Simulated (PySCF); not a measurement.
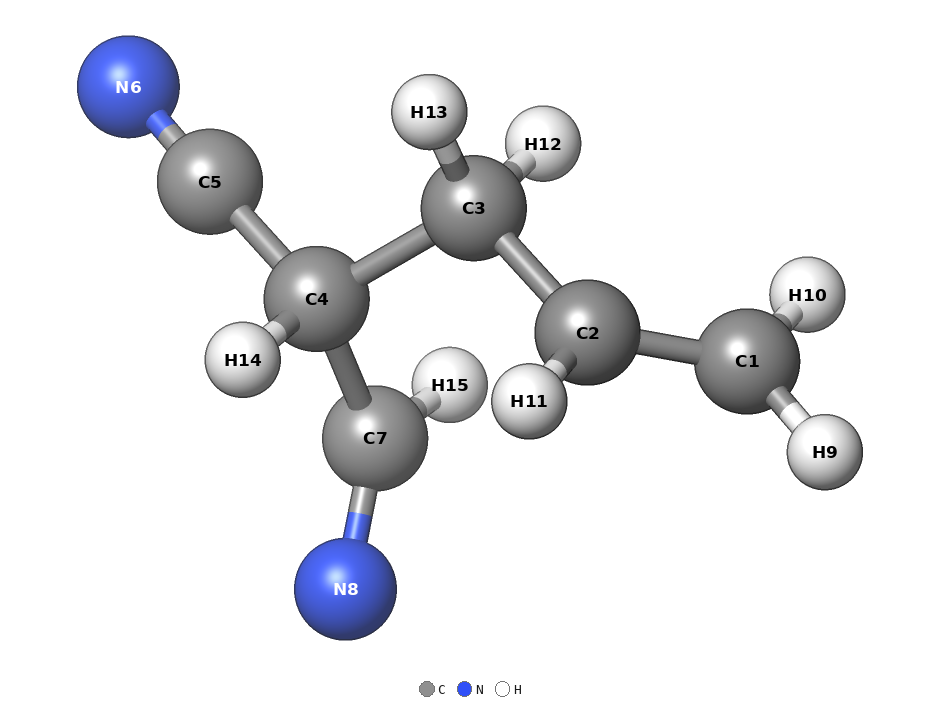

State: neutral, doublet. Computed geometry: GFN2-xTB optimisation. No frequency run is at hand to confirm it as a minimum. Properties computed with UKS B3LYP, pcH-1 on C H N, non-relativistic (PySCF 2.14.0).

Give the isotropic hyperfine couplings (Fermi-contact term alone) of C1, C2, C3, C4, C5, N6, C7, N8, H9, H10, H11, H12, H13, H14, H15.

```tsv
atom	isotope	a_iso (MHz)
C1	13C	−0.1
C2	13C	0.4
C3	13C	−5.3
C4	13C	113.6
C5	13C	−5.8
N6	14N	0.5
C7	13C	−70.2
N8	14N	21.4
H9	1H	0.2
H10	1H	0.3
H11	1H	0.5
H12	1H	0.1
H13	1H	8.0
H14	1H	−9.8
H15	1H	237.2
```

Timing: the PySCF run behind this (15 atoms in its input) took 1.8 min of wall time on one thread of Arm Neoverse N1, with a peak memory of 0.98 GiB. The host was shared with other jobs.
